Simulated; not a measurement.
Run report: WH3ClOF3, nudged elastic band (part 2 of 2)

The same run, continued: WH3ClOF3, multiplicity 2; UKS PBE/def2-SVP. It belongs to a series of runs on one base structure; here: band between the two ends.

Geometry of the input (Å):
```
W  0.0075  -0.2542  0.5958
H  -0.3429  -1.7500  1.4887
F  1.8606  -0.0368  0.5143
Cl -0.3067  2.1430  0.6457
F  -1.8237  -0.4289  0.2332
F  0.3310  -1.7040  -0.5926
H  -0.0962  0.5915  -0.9838
O  -0.0539  0.1164  2.4827
H  -0.0901  1.0619  2.7631
```

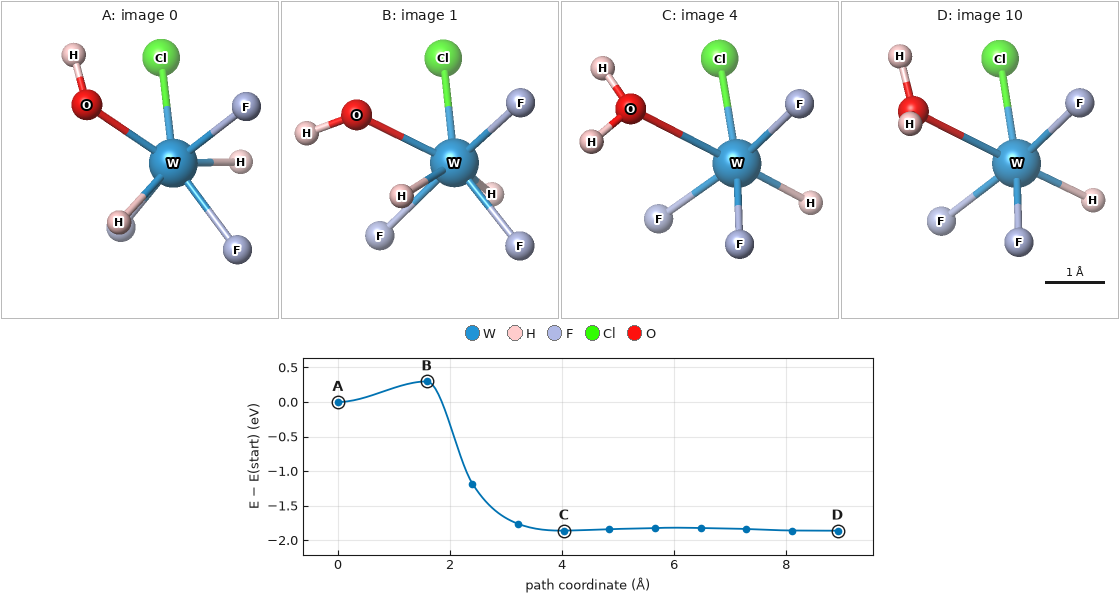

*Images of the last band (counted from 0; ball-and-stick, seen at a tilt) above the energy along the path; the line is a cubic interpolation that uses the forces.*

The highest image is number 1, 0.298 eV above the start and 2.160 eV above the end (the climbing image); the end lies 1.862 eV below the start. The path is 8.92 Å long. The band converged in 33 iterations.

```
Total energy: -24572.18783950 eV, -903.0112474747 hartree
Atom 0 at     0.134932    -0.061345     0.424443 Å, force    -0.000730    -0.014704     0.015932 eV/Å
Atom 1 at     0.070632    -1.366415     1.737760 Å, force    -0.000703    -0.001671    -0.011321 eV/Å
Atom 2 at     2.002790    -0.116244     0.463576 Å, force     0.001750     0.002152    -0.001083 eV/Å
Atom 3 at     0.228286     2.270060     0.395120 Å, force     0.001195     0.002354     0.004035 eV/Å
Atom 4 at    -1.722690    -0.423017     0.644549 Å, force     0.000210     0.001769     0.000375 eV/Å
Atom 5 at     0.305473    -1.600542    -0.653842 Å, force    -0.001425     0.002273    -0.003442 eV/Å
Atom 6 at    -0.579185     0.425166    -1.050479 Å, force    -0.000521    -0.004832    -0.005434 eV/Å
Atom 7 at    -0.022925     0.254265     2.413066 Å, force    -0.001163     0.015721     0.001901 eV/Å
Atom 8 at    -0.931716     0.356972     2.772908 Å, force     0.001387    -0.003063    -0.000964 eV/Å
Dipole moment:    -0.229957     0.035182     0.358352 e Å
this run last wrote the band of iteration 33 to [file]
```

The last band as extended XYZ (Å, eV, eV/Å)
```
9
Properties=species:S:1:pos:R:3:forces:R:3 image=0 energy=-24572.48608
W     0.0075   -0.2542    0.5958    0.0033  -0.0119   0.0148
H    -0.3429   -1.7500    1.4887   -0.0013   0.0071  -0.0050
F     1.8606   -0.0368    0.5143   -0.0049   0.0021   0.0053
Cl   -0.3067    2.1430    0.6457   -0.0005  -0.0011  -0.0059
F    -1.8237   -0.4289    0.2332    0.0014   0.0021  -0.0016
F     0.3310   -1.7040   -0.5926    0.0021   0.0001  -0.0025
H    -0.0962    0.5915   -0.9838   -0.0053   0.0035  -0.0002
O    -0.0539    0.1164    2.4827    0.0010   0.0038  -0.0024
H    -0.0901    1.0619    2.7631    0.0043  -0.0058  -0.0024
9
Properties=species:S:1:pos:R:3:forces:R:3 image=1 energy=-24572.18777
W     0.1349   -0.0613    0.4244   -0.0007  -0.0147   0.0159
H     0.0706   -1.3664    1.7378   -0.0007  -0.0017  -0.0113
F     2.0028   -0.1162    0.4636    0.0018   0.0022  -0.0011
Cl    0.2283    2.2701    0.3951    0.0012   0.0024   0.0040
F    -1.7227   -0.4230    0.6445    0.0002   0.0018   0.0004
F     0.3055   -1.6005   -0.6538   -0.0014   0.0023  -0.0034
H    -0.5792    0.4252   -1.0505   -0.0005  -0.0048  -0.0054
O    -0.0229    0.2543    2.4131   -0.0012   0.0157   0.0019
H    -0.9317    0.3570    2.7729    0.0014  -0.0031  -0.0010
9
Properties=species:S:1:pos:R:3:forces:R:3 image=2 energy=-24573.66837
W     0.1466    0.0134    0.1830   -0.0237   0.1735  -0.5025
H    -0.0580   -1.0261    2.2654   -0.3164   0.6322   1.0185
F     2.0077   -0.0320    0.4588   -0.0233  -0.0106  -0.1795
Cl    0.0786    2.3146    0.4550   -0.1234   0.0800   0.2041
F    -1.6744   -0.4141    0.5664    0.0594   0.1860  -0.0442
F     0.4826   -1.6729   -0.6122    0.1049  -0.1421  -0.0231
H    -0.5093    0.3743   -1.3116    0.0323   0.0224  -0.4869
O    -0.0363   -0.0389    2.4418    0.1141  -0.6471   0.0791
H    -0.9520    0.2205    2.7005    0.1761  -0.2944  -0.0657
9
Properties=species:S:1:pos:R:3:forces:R:3 image=3 energy=-24574.24850
W     0.0847    0.0969    0.0519   -0.0332   0.0459  -0.0646
H    -0.0964   -1.2056    2.5896   -0.0151  -0.0780   0.1594
F     1.9241    0.1119    0.2834   -0.0410   0.0861  -0.0753
Cl   -0.0268    2.3784    0.5175   -0.0721   0.0323   0.0225
F    -1.7171   -0.2034    0.4332   -0.0093   0.0838  -0.0678
F     0.2895   -1.7698   -0.3483   -0.0743  -0.0471   0.1347
H    -0.2253    0.4034   -1.5866    0.1404   0.0022  -0.1330
O     0.0277   -0.2509    2.4220    0.0284  -0.0997  -0.0127
H    -0.7749    0.1779    2.7844    0.0761  -0.0256   0.0369
9
Properties=species:S:1:pos:R:3:forces:R:3 image=4 energy=-24574.34673
W     0.0467    0.0584    0.0228    0.0131   0.0125   0.0107
H    -0.4031   -1.1709    2.7344   -0.0043  -0.0034   0.0031
F     1.8808    0.2211    0.2262   -0.0006   0.0007  -0.0035
Cl   -0.2765    2.3042    0.6141    0.0033  -0.0043  -0.0031
F    -1.7839   -0.2520    0.1544   -0.0054   0.0004  -0.0019
F     0.2909   -1.8249   -0.2224   -0.0006  -0.0069   0.0015
H     0.0170    0.3825   -1.6458   -0.0064  -0.0009   0.0002
O     0.0141   -0.3685    2.3654    0.0181  -0.0037  -0.0195
H    -0.3004    0.3890    2.8980   -0.0171   0.0056   0.0125
9
Properties=species:S:1:pos:R:3:forces:R:3 image=5 energy=-24574.32581
W     0.0401    0.0227   -0.0019   -0.0034  -0.0044  -0.0019
H    -0.8141   -0.8306    2.6976    0.0041  -0.0148  -0.0001
F     1.8230    0.3214    0.3886    0.0096  -0.0041  -0.0052
Cl   -0.4917    2.2501    0.5005    0.0050   0.0021   0.0066
F    -1.7333   -0.4718    0.2605    0.0004   0.0026   0.0042
F     0.4588   -1.8105   -0.3438   -0.0009   0.0009  -0.0002
H     0.0206    0.3467   -1.6708   -0.0019  -0.0006   0.0011
O     0.0362   -0.4539    2.3961    0.0060  -0.0019  -0.0056
H     0.1461    0.3648    2.9202   -0.0190   0.0202   0.0010
9
Properties=species:S:1:pos:R:3:forces:R:3 image=6 energy=-24574.30990
W     0.0319    0.0407   -0.0154    0.0036  -0.0046   0.0045
H    -1.0403   -0.3715    2.7696   -0.0016   0.0291   0.0160
F     1.7695    0.2575    0.5948    0.0019  -0.0054  -0.0043
Cl   -0.4171    2.3094    0.3614   -0.0011  -0.0067   0.0140
F    -1.7699   -0.3686    0.1347    0.0000  -0.0067  -0.0015
F     0.4008   -1.8070   -0.3336    0.0021  -0.0033  -0.0154
H     0.1916    0.3554   -1.6776    0.0001   0.0050  -0.0013
O    -0.1706   -0.5409    2.3594    0.0074  -0.0331  -0.0235
H     0.4898   -0.1360    2.9538   -0.0125   0.0257   0.0116
9
Properties=species:S:1:pos:R:3:forces:R:3 image=7 energy=-24574.30901
W     0.0168    0.1258    0.0061    0.0003   0.0035   0.0005
H    -1.0007   -0.6934    2.7044    0.0023  -0.0158  -0.0040
F     1.7763    0.1608    0.5925   -0.0006   0.0041   0.0014
Cl   -0.1393    2.4471    0.1099    0.0013   0.0045  -0.0100
F    -1.8195   -0.0607    0.1837    0.0004   0.0047   0.0024
F     0.1467   -1.7899   -0.0782   -0.0011   0.0024   0.0105
H     0.2036    0.2419   -1.6792   -0.0007  -0.0035  -0.0002
O    -0.2370   -0.1484    2.4326   -0.0014   0.0126   0.0029
H     0.5386   -0.5444    2.8752   -0.0006  -0.0126  -0.0035
9
Properties=species:S:1:pos:R:3:forces:R:3 image=8 energy=-24574.32327
W     0.0313    0.1380    0.0299    0.0015   0.0013   0.0014
H    -0.9451   -0.1979    2.8003   -0.0008   0.0191   0.0017
F     1.8417    0.2155    0.4085    0.0046   0.0064  -0.0037
Cl   -0.1333    2.4593    0.1126   -0.0031  -0.0001  -0.0004
F    -1.7971   -0.0579    0.3139    0.0014  -0.0038   0.0015
F     0.1457   -1.7815    0.0269    0.0054   0.0008   0.0049
H     0.0452    0.2184   -1.6683   -0.0029  -0.0010   0.0010
O    -0.0332   -0.1879    2.4478    0.0053  -0.0028   0.0006
H     0.3305   -1.0672    2.6756   -0.0112  -0.0197  -0.0070
9
Properties=species:S:1:pos:R:3:forces:R:3 image=9 energy=-24574.34521
W     0.0303    0.1165    0.0397   -0.0002  -0.0008  -0.0009
H    -0.5629    0.1706    2.9861    0.0041   0.0062   0.0034
F     1.8643    0.3166    0.2120    0.0016   0.0015  -0.0023
Cl   -0.2909    2.4092    0.3405   -0.0015  -0.0012   0.0032
F    -1.7958   -0.2018    0.2206    0.0001  -0.0025  -0.0024
F     0.2681   -1.7904    0.0192    0.0016   0.0001   0.0002
H    -0.0322    0.2773   -1.6515   -0.0001   0.0003   0.0004
O     0.0419   -0.3038    2.3836    0.0025  -0.0018  -0.0015
H    -0.0372   -1.2552    2.5968   -0.0080  -0.0018  -0.0002
9
Properties=species:S:1:pos:R:3:forces:R:3 image=10 energy=-24574.34791
W    -0.0708    0.0822    0.0263    0.0002  -0.0014  -0.0008
H    -0.1403    0.3082    2.9827    0.0011   0.0049   0.0054
F     1.7378    0.3056    0.4087   -0.0018  -0.0013   0.0011
Cl   -0.4893    2.3231    0.5569   -0.0010  -0.0041  -0.0006
F    -1.8854   -0.2760   -0.0939    0.0011   0.0034  -0.0004
F     0.2691   -1.7983   -0.1389    0.0009   0.0023  -0.0005
H     0.1329    0.4131   -1.6284   -0.0008  -0.0001   0.0011
O    -0.2572   -0.4143    2.3354    0.0051  -0.0134  -0.0022
H     0.1888   -1.2047    2.6983   -0.0047   0.0100  -0.0031
```

Summary

- outcome: converged
- highest image above the start: 0.298 eV
- highest image above the end: 2.160 eV
- hardware: 4 threads of Intel Xeon (Sapphire Rapids), 32 GiB of memory available, shared host
- wall time: 11 min (CPU time 41 min)
- peak memory: 0.36 GiB

Whether the highest image is a saddle point, and of what order, was not checked.
